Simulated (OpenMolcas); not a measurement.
**Geometry relaxation of HCl (part 1 of 3)**

HCl, SMILES Cl, computed with MP2/MIDI, RHF (OpenMolcas 26.06).

The atoms were displaced at random from an optimised geometry.

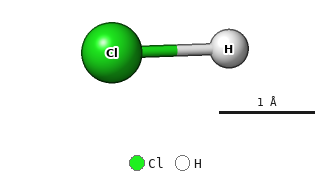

The starting structure (ball-and-stick view, seen at a tilt). Bond lengths as drawn: Cl–H 1.29 Å.

The input
```
>>> EXPORT MOLCAS_PRINT=2

&GATEWAY
 BasLib = $CurrDir
 Coord
 2
 angstrom
 Cl       0.549723      -0.213955       0.266506
 H       -0.532716       0.245372      -0.274865
 Basis = MIDI
 Group = NoSym
>>> EXPORT MOLCAS_MAXITER=60
>>> Do While

&SEWARD

&SCF
 PrOrbitals = 0

&MBPT2
 Frozen = 5
 Grdt

&SLAPAF
>>> EndDo
```

Hardware: 1 thread of Intel Xeon @ 2.50GHz (Skylake/Cascade Lake), 192 GiB of memory available, shared host.

Command:
```bash
export MOLCAS_MEM=1860
pymolcas job.inp > job.log
```

What the program printed
```
--- Start Module: gateway ---

                                              &GATEWAY

                       available to each process: 1.9 GB of memory, 1 thread

 Basis Set     1 Label: CL.MIDI
 Basis set is read from library:.
 basistype.tbl is not found

 Basis Set     2 Label: H.MIDI
 Basis set is read from library:.
 basistype.tbl is not found

++    Symmetry information:
      ---------------------

                    Character Table for C1

                             E
                    a        1  x, y, xy, Rz, z, xz, Ry, yz, Rx, I
--

++    Basis set information:
      ----------------------

      Basis set label: CL.MIDI.........

      Electronic valence basis set:
      ------------------
      Associated Effective Charge  17.000000 au
      Associated Actual Charge     17.000000 au
      Nuclear Model: Point charge

      Shell  nPrim  nBasis  Cartesian Spherical Contaminant
         s       9       4        X
         p       6       3        X

      Basis set label: H.MIDI.........

      Electronic valence basis set:
      ------------------
      Associated Effective Charge   1.000000 au
      Associated Actual Charge      1.000000 au
      Nuclear Model: Point charge

      Shell  nPrim  nBasis  Cartesian Spherical Contaminant
         s       3       2        X
--

++    Molecular structure info:
      -------------------------

                    ************************************************
                    **** Cartesian Coordinates / bohr, angstrom ****
                    ************************************************

     Center  Label                x              y              z                     x              y              z
        1      CL1              1.038826      -0.404316       0.503623              0.549723      -0.213955       0.266506
        2      H2              -1.006687       0.463686      -0.519420             -0.532716       0.245372      -0.274865
--

            Nuclear Potential Energy              6.94939488 au

--- Stop Module: gateway /rc=_RC_ALL_IS_WELL_ ---

>>> EXPORT MOLCAS_MAXITER = 60

--- Start Module: seward ---

                                              &SEWARD

                       available to each process: 1.9 GB of memory, 1 thread

               SEWARD will generate:
                  Multipole Moment integrals up to order  2
                  Kinetic Energy integrals
                  Nuclear Attraction integrals (point charge)
                  One-Electron Hamiltonian integrals
                  Velocity integrals
                  Orbital angular momentum around (  0.9815  -0.3800   0.4750 )
                  Velocity quadrupole around (  0.9815  -0.3800   0.4750 )
                  Two-Electron Repulsion integrals

                   Integrals are discarded if absolute value <: 1.00E-14
                   Integral cutoff threshold is set to       <: 1.00E-16

            Nuclear Potential Energy              6.94939488 au

      Basis set specifications :
      Symmetry species         a
      Basis functions           15

--- Stop Module: seward /rc=_RC_ALL_IS_WELL_ ---

--- Start Module: scf ---

                                                &SCF

                       available to each process: 1.9 GB of memory, 1 thread

++    Input section:
      --------------

      Header of the integral files:

      Cartesian coordinates in angstrom:
      -----------------------------------------------------
      No.  Label        X            Y            Z
      -----------------------------------------------------
       1   CL1        0.54972300  -0.21395500   0.26650600
       2   H2        -0.53271600   0.24537200  -0.27486500
      -----------------------------------------------------
      Nuclear repulsion energy =    6.94939488
--

++    Orbital specifications:
      -----------------------

      Symmetry species               1
                                     a
      Frozen orbitals                0
      Occupied orbitals              9
      Secondary orbitals             6
      Deleted orbitals               0
      Total number of orbitals      15
      Number of basis functions     15
--

      Molecular charge                           0.000

++    Optimization specifications:
      ----------------------------

      SCF Algorithm: Conventional
      Minimized density differences are used
      Number of density matrices in core                 5
      Maximum number of NDDO SCF iterations            400
      Maximum number of HF SCF iterations              400
      Threshold for SCF energy change             1.00E-09
      Threshold for density matrix                1.00E-04
      Threshold for Fock matrix                   1.50E-04
      Threshold for linear dependence             1.00E-09
      Threshold at which DIIS is turned on        1.50E-01
      Maximum depth in the DIIS procedure                5
      Maximum depth in the BFGS Hessian update          30
      Threshold at which QNR/C2DIIS is turned on  7.50E-02
      Threshold for Norm(delta) (QNR/C2DIIS)      1.00E-03
      All orbitals punched on: SCFORB
--

      Input vectors read from INPORB
      Orbital file label: *Guess orbitals

++ Convergence information
                                   SCF        iterations: Energy and convergence statistics

Iter     Tot. SCF        One-elec.       Two-elec.     Energy      Max Dij or  Max Fij      DNorm      TNorm      AccCon     Time
         Energy          Energy          Energy        Change      Delta Norm                                                in Sec.
   1  -457.846710547  -646.800699591   182.004594169   0.00E+00    1.24E-01*   1.89E-01*    5.88E+00   7.66E+01   None         0.
   2  -457.883966504  -647.119314996   182.285953617  -3.73E-02*   2.27E-02*   1.49E-02*    5.48E-01   7.67E+01   EDIIS        0.
   3  -457.884998869  -647.191575428   182.357181683  -1.03E-03*   2.84E-03*   4.10E-03*    6.00E-02   7.67E+01   c2DIIS       0.
   4  -457.885070520  -647.211255306   182.376789910  -7.17E-05*   4.88E-04    3.32E-04*    5.89E-03   7.67E+01   QNRc2DIIS    0.
   5  -457.885071170  -647.211281037   182.376814992  -6.50E-07*   2.07E-04    9.42E-05     4.02E-04   7.67E+01   QNRc2DIIS    0.
   6  -457.885071232  -647.211452181   182.376986074  -6.22E-08*   4.69E-06    3.62E-06     7.97E-05   7.67E+01   QNRc2DIIS    0.
   7  -457.885071232  -647.211482504   182.377016397  -5.41E-11    2.65E-07    1.76E-07     1.51E-05   7.67E+01   QNRc2DIIS    0.

       Convergence after   7 Iterations
--

 *****************************************************************************************************************************
 *                                             SCF/KS-DFT Program, Final results                                             *
 *                                                       Final Results                                                       *
 *****************************************************************************************************************************

::    Total SCF energy                               -457.8850712320
      One-electron energy                            -647.2114825041
      Two-electron energy                             182.3770163970
      Nuclear repulsion energy                          6.9493948752
      Kinetic energy (interpolated)                   456.8485715570
      Virial theorem                                    1.0022688036
      Total spin, S(S+1)                                0.0000000000
      Total spin, S                                     0.0000000000
      Max non-diagonal density matrix element           0.0000003268
      Max non-diagonal Fock matrix element              0.0000000431

      No orbitals printed

++    Molecular charges:
      ------------------

      Mulliken charges per centre
      ---------------------------

                CL1     H2
      Total   17.2935  0.7065

      N-E     -0.2935  0.2935

      Total electronic charge=   18.000000

      Total            charge=   -0.000000
--

++    Molecular properties:
      ---------------------

      Charge (e):
                      =   -0.0000
      Dipole Moment (debye):
      Origin of the operator (angstrom)=    0.5194   -0.2011    0.2513
                   X= -1.7386E+00               Y=  7.3775E-01               Z= -8.6953E-01           Total=  2.0792E+00
      Quadrupole Moment (debye*angstrom):
      Origin of the operator (angstrom)=    0.5194   -0.2011    0.2513
                  XX= -1.1607E+01              XY= -1.0194E+00              XZ=  1.2015E+00              YY= -1.3577E+01
                  YZ= -5.0984E-01              ZZ= -1.3408E+01
      In traceless form (debye*angstrom)
                  XX=  1.8855E+00              XY= -1.5291E+00              XZ=  1.8022E+00              YY= -1.0690E+00
                  YZ= -7.6476E-01              ZZ= -8.1652E-01
--

--- Stop Module: scf /rc=_RC_ALL_IS_WELL_ ---

--- Start Module: mbpt2 ---

                                               &MBPT2

                       available to each process: 1.9 GB of memory, 1 thread

WARNING!
Default frozen orbitals as non valence orbitals is overwritten by user input.
Default values:   5

      Cartesian coordinates in angstrom:
      -----------------------------------------------------
      No.  Label        X            Y            Z
      -----------------------------------------------------
       1   CL1        0.54972300  -0.21395500   0.26650600
       2   H2        -0.53271600   0.24537200  -0.27486500
      -----------------------------------------------------
      Nuclear repulsion energy =    6.94939488

      Contents of RUNFILE file:
      -------------------------

      Symmetry species                           1
                                                 a
      Number of basis functions                 15
      Frozen occupied orbitals                   5
      Active occupied orbitals                   4
      Active external orbitals                   6
      Deleted external orbitals                  0

      Reference numbers of frozen occupied orbitals according to the original input sequence
      symmetry species 1                        1  2  3  4  5

      Energies of the active occupied orbitals

      symmetry species 1                    -1.120895     -0.604672     -0.475591     -0.475591

      Energies of the active external orbitals

      symmetry species 1                     0.192896      0.730754      0.753009      1.214633      1.214633
                                             1.865669

      ********************************************************************************************************
      *                                               Results                                                *
      ********************************************************************************************************

 Conventional algorithm used...

       SCF energy                           =     -457.8850712320 a.u.
       Second-order correlation energy      =       -0.0208822009 a.u.

       Total energy                         =     -457.9059534329 a.u.
       Reference weight ( Cref**2 )         =        0.99097

::    Total MBPT2 energy                             -457.9059534329

++    Molecular properties:
      ---------------------

      Charge (e):
                      =   -0.0000
      Dipole Moment (debye):
      Origin of the operator (angstrom)=    0.5194   -0.2011    0.2513
                   X= -1.6134E+00               Y=  6.8464E-01               Z= -8.0692E-01           Total=  1.9295E+00
      Quadrupole Moment (debye*angstrom):
      Origin of the operator (angstrom)=    0.5194   -0.2011    0.2513
                  XX= -1.1724E+01              XY= -9.7783E-01              XZ=  1.1525E+00              YY= -1.3613E+01
                  YZ= -4.8905E-01              ZZ= -1.3452E+01
      In traceless form (debye*angstrom)
                  XX=  1.8087E+00              XY= -1.4667E+00              XZ=  1.7287E+00              YY= -1.0254E+00
                  YZ= -7.3358E-01              ZZ= -7.8323E-01
--

       Zeroth-order energy (E0)             =     -275.5080548350 a.u.

       Shanks-type energy S1(E)             =     -457.9059558242 a.u.

       Data processing and timing information:

       Section                                              time(sec)
                                                          CPU  Elapsed

      Input data processing                              0.05      0.07
      Transformation of integrals                        0.01      0.01
      MBPT2 calculations (BJAI)                          0.08      0.09
      Total MBPT2 calculations                           0.14      0.17

--- Stop Module: mbpt2 /rc=_RC_ALL_IS_WELL_ ---

--- Start Module: slapaf ---

                                              &SLAPAF

                       available to each process: 1.9 GB of memory, 1 thread

--- Stop Module: slapaf /rc=_RC_INVOKED_OTHER_MODULE_ ---

--- Start Module: alaska ---

                                              &ALASKA

                       available to each process: 1.9 GB of memory, 1 thread

                     Threshold for contributions to the gradient: 1.000E-07

                    ********************************************
                    * Symmetry Adapted Cartesian Displacements *
                    ********************************************

           Irreducible representation : a
           Basis function(s) of irrep: x, y, xy, Rz, z, xz, Ry, yz, Rx, I

 Basis Label        Type   Center Phase
   1   CL1          x         1     1
   2   CL1          y         1     1
   3   CL1          z         1     1
   4   H2           x         2     1
   5   H2           y         2     1
   6   H2           z         2     1

                     No automatic utilization of translational and rotational invariance of the energy is employed.

 Conventional ERI gradients!

 **************************************************
 *              Molecular gradients               *
 **************************************************

  Irreducible representation: a
 ------------------------------------------------------------------------------------------
                              X                       Y                       Z
 ------------------------------------------------------------------------------------------
  CL1              -1.55544699106378E-02    6.60045323629532E-03   -7.77941198533494E-03
  H2                1.55544699106378E-02   -6.60045323629488E-03    7.77941198533494E-03
 ------------------------------------------------------------------------------------------

--- Stop Module: alaska /rc=_RC_ALL_IS_WELL_ ---

--- Start Module: slapaf ---

                                              &SLAPAF

                       available to each process: 1.9 GB of memory, 1 thread

++       Slapaf input parameters:
         ------------------------

 Maximum number of iterations:                60
 Convergence test a la Schlegel.
 Convergence criterion on gradient/para.<=: 3.0E-04
 Convergence criterion on step/parameter<=: 3.0E-04
 Convergence criterion on energy change <=: 0.0E+00
 Parameters for step-restricted optimization
 Maximum step length (initial seed):       3.00E-01

 -RFO activated with parameters:
   Maximum number of data points used in RFO:      5
 Line search is performed

 -Optimization for minimum.
  Optimization method: RS-RFO.

 -Initial Hessian guessed by Hessian Model Function (HMF).
  HMF augmented with weak interactions.

 -Hessian update method: Broyden-Fletcher-Goldfarb-Shanno
  Maximum number of points in Hessian update:  5

 -Relaxation will be done on non-redundant internal coordinates, based on
  force constant weighted redundant internal coordinates.

--

 ******************************************
 * Statistics of the internal coordinates *
 ******************************************
 Translations and Rotations:         0
 Bonds                     :         1
 Angles                    :         0
 Torsions                  :         0
 Out-of-plane angles       :         0

**********************************************************************************************************************
*                                    Energy Statistics for Geometry Optimization                                     *
**********************************************************************************************************************
                       Energy     Grad      Grad              Step                 Estimated   Geom       Hessian
Iter      Energy       Change     Norm      Max    Element    Max     Element     Final Energy Update Update   Index
  1   -457.90595343  0.00000000 0.026307  0.018602 nrc001   0.035018  nrc001     -457.90627913 RS-RFO  None      0
```

Timing: the OpenMolcas run behind this (2 atoms in its input) took 9 s of wall time on one thread of Intel Xeon Platinum 8259CL (Skylake/Cascade Lake). The machine was shared, so the time is rough.
